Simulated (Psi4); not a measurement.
# Run report: BSiH₂Cl, polarizability calculation

- system: BSiH₂Cl, multiplicity 3, SMILES B[Si]Cl
- method: LC-wPBE/6-311+G**, UKS (Psi4 1.11)

The geometry comes from this level: GFN2-xTB.

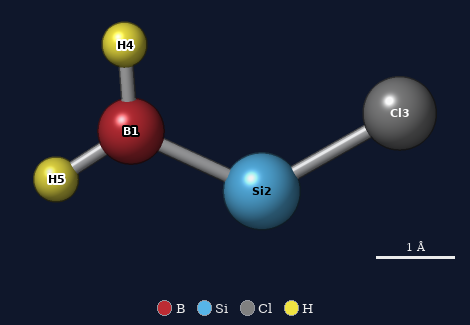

Fig. 1: The structure as given in the input (ball-and-stick view, seen at a tilt; atoms are numbered from 1 in the order of the input).

**Input file (calc.dat)**
```
memory 1600 MB

molecule m {
  0 3
  B     -0.674100     0.367960    -0.302510
  Si     0.334580    -1.081930     0.357550
  Cl     2.311390    -0.930270     0.961480
  H     -0.184480     1.431210    -0.387430
  H     -1.787390     0.213030    -0.629090
  units angstrom
  symmetry c1
}

set {
  basis     6-311+G**
  reference uks
  scf_type  df
}

E, wfn = properties("lc-wpbe", properties=['dipole_polarizabilities'], return_wfn=True)
```

Machine: 1 thread of AMD EPYC (Zen 3), 24 GiB of memory available, shared host.

Launched with:
```bash
psi4 -n 1 calc.dat calc.out
```

**The program's output**
```
Psi4 1.11 release

   => Loading Basis Set <=

    Name: 6-311+G**
    Role: ORBITAL
    Keyword: BASIS

         ---------------------------------------------------------
                                   SCF
                              UKS Reference
                        1 Threads,   1525 MiB Core
         ---------------------------------------------------------

  ==> Geometry <==

    Molecular point group: c1
    Full point group: C1

    Geometry (in Angstrom), charge = 0, multiplicity = 3:

       Center              X                  Y                   Z               Mass
    ------------   -----------------  -----------------  -----------------  -----------------
         B           -1.737384489386     1.119452805072    -0.819420932591    11.009305360000
         SI          -0.728704489386    -0.330437194928    -0.159360932591    27.976926534650
         CL           1.248105510614    -0.178777194928     0.444569067409    34.968852682000
         H           -1.247764489386     2.182702805072    -0.904340932591     1.007825032230
         H           -2.850674489386     0.964522805072    -1.146000932591     1.007825032230

  Running in c1 symmetry.

  Rotational constants: A =      1.06447  B =      0.12273  C =      0.11004 [cm^-1]
  Rotational constants: A =  31911.91928  B =   3679.41050  C =   3299.03556 [MHz]
  Nuclear repulsion =  108.028327319706790

  Charge       = 0
  Multiplicity = 3
  Electrons    = 38
  Nalpha       = 20
  Nbeta        = 18

  ==> Algorithm <==

  SCF Algorithm Type is DF.
  DIIS enabled.
  MOM disabled.
  Fractional occupation disabled.
  Guess Type is SAD.
  Energy threshold   = 1.00e-06
  Density threshold  = 1.00e-06
  Integral threshold = 1.00e-12

  ==> Primary Basis <==

  Basis Set: 6-311+G**
    Blend: 6-311+G**
    Number of shells: 46
    Number of basis functions: 94
    Number of Cartesian functions: 97
    Spherical Harmonics?: true
    Max angular momentum: 2

  ==> DFT Potential <==

   => LibXC <=

    Version 7.1.2

   => Composite Functional: WPBE <=

    PBE SR-XC Functional (HJS Model)

    Deriv               =              1
    GGA                 =           TRUE
    Meta                =          FALSE

    Exchange Hybrid     =          FALSE
    MP2 Hybrid          =          FALSE

   => Exchange Functionals <=

    1.0000   XC_GGA_X_HJS_PBE [omega = 0.4000]

   => Exact (HF) Exchange <=

    1.0000            HF,LR [omega = 0.4000]

   => Correlation Functionals <=

    1.0000     XC_GGA_C_PBE

   => LibXC Density Thresholds  <==

    XC_GGA_C_PBE:  1.00E-12
    XC_GGA_X_HJS_PBE:  5.00E-12

   => Molecular Quadrature <=

    Radial Scheme          =       TREUTLER
    Pruning Scheme         =           NONE
    Nuclear Scheme         =       TREUTLER

    Blocking Scheme        =         OCTREE
    BS radius alpha        =              1
    Pruning alpha          =              1
    Radial Points          =             75
    Spherical Points       =            302
    Total Points           =         109801
    Total Blocks           =            899
    Max Points             =            254
    Max Functions          =             90
    Weights Tolerance      =       1.00E-15

   => Loading Basis Set <=

    Name: (6-311+G** AUX)
    Role: JKFIT
    Keyword: DF_BASIS_SCF

  ==> Integral Setup <==

  DFHelper Memory: AOs need 0.090 GiB; user supplied 0.898 GiB.
  SCF_SUBTYPE=INCORE selected. In-core MEM_DF algorithm will be used.
  Using in-core AOs.

  ==> MemDFJK: Density-Fitted J/K Matrices <==

    J tasked:                   Yes
    K tasked:                    No
    wK tasked:                  Yes
    Omega:                4.000E-01
    Memory [MiB]:               919
    Algorithm:                 Core
    Schwarz Cutoff:           1E-12
    Mask sparsity (%):       4.0063
    Fitting Condition:        1E-10

   => Auxiliary Basis Set <=

  Basis Set: (6-311+G** AUX)
    Blend: HEAVY-AUG-CC-PVTZ-JKFIT
    Number of shells: 134
    Number of basis functions: 456
    Number of Cartesian functions: 561
    Spherical Harmonics?: true
    Max angular momentum: 4

  Cached 100.0% of DFT collocation blocks in 0.219 [GiB].

  Minimum eigenvalue in the overlap matrix is 3.9250953196E-04.
  Reciprocal condition number of the overlap matrix is 5.7667103828E-05.
    Using symmetric orthogonalization.

  ==> Pre-Iterations <==

  SCF Guess: Superposition of Atomic Densities via on-the-fly atomic UHF (no occupation information).

   -------------------------
    Irrep   Nso     Nmo
   -------------------------
     A         94      94
   -------------------------
    Total      94      94
   -------------------------

  ==> Iterations <==

                           Total Energy        Delta E     RMS |[F,P]|

   @DF-UKS iter SAD:  -774.69011007855636   -7.74690e+02   0.00000e+00
   @DF-UKS iter   1:  -775.30660068905149   -6.16491e-01   4.38094e-03 ADIIS/DIIS
   @DF-UKS iter   2:  -775.38079649737892   -7.41958e-02   2.19325e-03 ADIIS/DIIS
   @DF-UKS iter   3:  -775.40840360649190   -2.76071e-02   3.67787e-04 ADIIS/DIIS
   @DF-UKS iter   4:  -775.41002070638444   -1.61710e-03   1.88242e-04 ADIIS/DIIS
   @DF-UKS iter   5:  -775.41072527296706   -7.04567e-04   7.40708e-05 DIIS
   @DF-UKS iter   6:  -775.41099041332393   -2.65140e-04   3.94358e-05 DIIS
   @DF-UKS iter   7:  -775.41106873480271   -7.83215e-05   2.05253e-05 DIIS
   @DF-UKS iter   8:  -775.41108343494602   -1.47001e-05   9.51452e-06 DIIS
   @DF-UKS iter   9:  -775.41108781013043   -4.37518e-06   3.51269e-06 DIIS
   @DF-UKS iter  10:  -775.41108829652023   -4.86390e-07   1.02956e-06 DIIS
   @DF-UKS iter  11:  -775.41108833131227   -3.47920e-08   3.08704e-07 DIIS
  Energy and wave function converged.

  ==> Post-Iterations <==

   Electrons on quadrature grid:
      Nalpha   =   20.0000031436 ; deviation = 3.144e-06
      Nbeta    =   18.0000030145 ; deviation = 3.014e-06
      Ntotal   =   38.0000061581 ; deviation = 6.158e-06

   @Spin Contamination Metric:   4.554576940E-03
   @S^2 Expected:                2.000000000E+00
   @S^2 Observed:                2.004554577E+00
   @S   Expected:                1.000000000E+00
   @S   Observed:                1.000000000E+00

    Orbital Energies [Eh]
    ---------------------

    Alpha Occupied:

       1A   -100.921887     2A    -65.686200     3A     -9.418377
       4A     -7.237390     5A     -7.230081     6A     -7.229785
       7A     -6.743808     8A     -5.343515     9A     -3.747892
      10A     -3.747247    11A     -3.742373    12A     -0.992586
      13A     -0.727464    14A     -0.612073    15A     -0.509042
      16A     -0.495650    17A     -0.486778    18A     -0.468389
      19A     -0.362014    20A     -0.336431

    Alpha Virtual:

      21A      0.011797    22A      0.047129    23A      0.057174
      24A      0.067820    25A      0.077404    26A      0.084640
      27A      0.097711    28A      0.113195    29A      0.118126
      30A      0.130865    31A      0.139932    32A      0.148034
      33A      0.159610    34A      0.187456    35A      0.203924
      36A      0.261876    37A      0.264098    38A      0.342337
      39A      0.347928    40A      0.354086    41A      0.407572
      42A      0.432411    43A      0.486624    44A      0.492638
      45A      0.512541    46A      0.542265    47A      0.591128
      48A      0.603766    49A      0.607439    50A      0.630214
      51A      0.645171    52A      0.668570    53A      0.720514
      54A      0.800889    55A      0.861232    56A      0.874082
      57A      0.969257    58A      0.975958    59A      1.031441
      60A      1.036950    61A      1.055968    62A      1.135764
      63A      1.162924    64A      1.259399    65A      1.310130
      66A      1.319798    67A      1.321041    68A      1.425282
      69A      1.482607    70A      1.737537    71A      1.740758
      72A      1.854611    73A      1.978759    74A      2.055879
      75A      2.110547    76A      2.244013    77A      2.364981
      78A      2.378166    79A      2.457062    80A      2.606822
      81A      2.667767    82A      2.814549    83A      2.857227
      84A      5.539763    85A      9.735374    86A     11.262389
      87A     11.309106    88A     11.433538    89A     14.457629
      90A     25.853618    91A     25.891026    92A     26.189002
      93A    140.434194    94A    215.035963

    Beta Occupied:

       1A   -100.920947     2A    -65.681586     3A     -9.417453
       4A     -7.236138     5A     -7.228798     6A     -7.228569
       7A     -6.738942     8A     -5.338375     9A     -3.741931
      10A     -3.739732    11A     -3.735971    12A     -0.984903
      13A     -0.680676    14A     -0.584493    15A     -0.492981
      16A     -0.470548    17A     -0.470145    18A     -0.454655

    Beta Virtual:

      19A     -0.044036    20A     -0.043681    21A      0.058249
      22A      0.066676    23A      0.067705    24A      0.070228
      25A      0.085654    26A      0.089174    27A      0.102233
      28A      0.128769    29A      0.132349    30A      0.135609
      31A      0.150411    32A      0.151923    33A      0.162474
      34A      0.198795    35A      0.228158    36A      0.269198
      37A      0.277265    38A      0.356649    39A      0.365583
      40A      0.376921    41A      0.419232    42A      0.449640
      43A      0.509765    44A      0.515679    45A      0.527847
      46A      0.559752    47A      0.594904    48A      0.623959
      49A      0.642038    50A      0.660877    51A      0.680373
      52A      0.691535    53A      0.762616    54A      0.824856
      55A      0.883637    56A      0.906268    57A      0.976786
      58A      0.983138    59A      1.044723    60A      1.046006
      61A      1.069808    62A      1.171474    63A      1.187319
      64A      1.268942    65A      1.334397    66A      1.344957
      67A      1.353573    68A      1.444681    69A      1.499295
      70A      1.745858    71A      1.747853    72A      1.865813
      73A      2.001953    74A      2.064686    75A      2.114643
      76A      2.256138    77A      2.369019    78A      2.382246
      79A      2.463401    80A      2.619337    81A      2.670883
      82A      2.822646    83A      2.862415    84A      5.553623
      85A      9.737217    86A     11.276636    87A     11.320650
      88A     11.441812    89A     14.463914    90A     25.855812
      91A     25.893304    92A     26.191091    93A    140.439655
      94A    215.037029

    Final Occupation by Irrep:
              A
    DOCC [    18 ]
    SOCC [     2 ]
    NA   [    20 ]
    NB   [    18 ]

  @DF-UKS Final Energy:  -775.41108833131227

   => Energetics <=

    Nuclear Repulsion Energy =            108.0283273197067899
    One-Electron Energy =               -1285.2050820689607917
    Two-Electron Energy =                 447.6385034685246183
    DFT Exchange-Correlation Energy =     -45.8728370505827954
    Empirical Dispersion Energy =           0.0000000000000000
    VV10 Nonlocal Energy =                  0.0000000000000000
    Total Energy =                       -775.4110883313122713

  UHF NO Occupations:
  HONO-2 :   18  A 1.9986575
  HONO-1 :   19  A 1.0000000
  HONO-0 :   20  A 1.0000000
  LUNO+0 :   21  A 0.0013425
  LUNO+1 :   22  A 0.0003405
  LUNO+2 :   23  A 0.0003070
  LUNO+3 :   24  A 0.0001492

Computation Completed

Properties will be evaluated at   0.000000,   0.000000,   0.000000 [a0]

Properties computed using the LC-WPBE density matrix

 Multipole Moments:

 ------------------------------------------------------------------------------------
     Multipole            Electronic (a.u.)      Nuclear  (a.u.)        Total (a.u.)
 ------------------------------------------------------------------------------------

 L = 1.  Multiply by 2.5417464519 to convert [e a0] to [Debye]
 Dipole X            :          2.9586911           -3.3437392           -0.3850481
 Dipole Y            :         -2.2628604            2.0393104           -0.2235500
 Dipole Z            :          1.4785457           -1.5511353           -0.0725896
 Magnitude           :                                                    0.4511163

 ------------------------------------------------------------------------------------

         ---------------------------------------------------------
                       CPSCF Linear Response Solver
         ---------------------------------------------------------

   ==> Requested Responses <==

    Dipole polarizabilities

   ==> Coupled-Perturbed UKS Solver <==

    Maxiter             =         100
    Convergence         =   1.000E-06
    Number of equations =           6
   -----------------------------------------------------
     Iter   Residual RMS      Max RMS  Remain  Time [s]
   -----------------------------------------------------
    Guess      2.125e+00    2.168e+00       3         2
        1      8.373e-01    9.690e-01       3         4
        2      3.225e-01    3.694e-01       3         6
        3      1.341e-01    1.543e-01       3         8
        4      7.429e-02    8.842e-02       3        10
        5      3.245e-02    3.791e-02       3        12
        6      1.527e-02    1.655e-02       3        14
        7      6.862e-03    7.570e-03       3        16
        8      2.653e-03    3.157e-03       3        18
        9      9.268e-04    1.329e-03       3        20
       10      3.140e-04    4.056e-04       3        22
       11      8.638e-05    9.802e-05       3        24
       12      2.726e-05    3.129e-05       3        26
       13      9.710e-06    1.070e-05       3        28
       14      2.776e-06    3.159e-06       3        29
       15      1.026e-06    1.275e-06       2        31
       16      5.002e-07    4.467e-07       0        33
   -----------------------------------------------------

    Solver has converged.

   ==> Response Properties <==

    => Dipole polarizabilities <=

              X          Y          Z
    ----- ---------- ---------- ----------
      X     67.94783  -13.98834   13.65367
      Y    -13.98832   55.83770   -9.15535
      Z     13.65366   -9.15536   42.22200

	total time  =         42 seconds =       0.70 minutes

    Psi4 run time: 0:00:41.64
```

**Summary**

| quantity | value |
| --- | --- |
| outcome | converged |
| total energy | −775.411088 hartree |
| basis functions | 94 |
| ⟨S²⟩ | 2.005 |
| dipole moment | 1.15 D |
| wall time | 43 s |
| peak memory | 0.52 GiB |
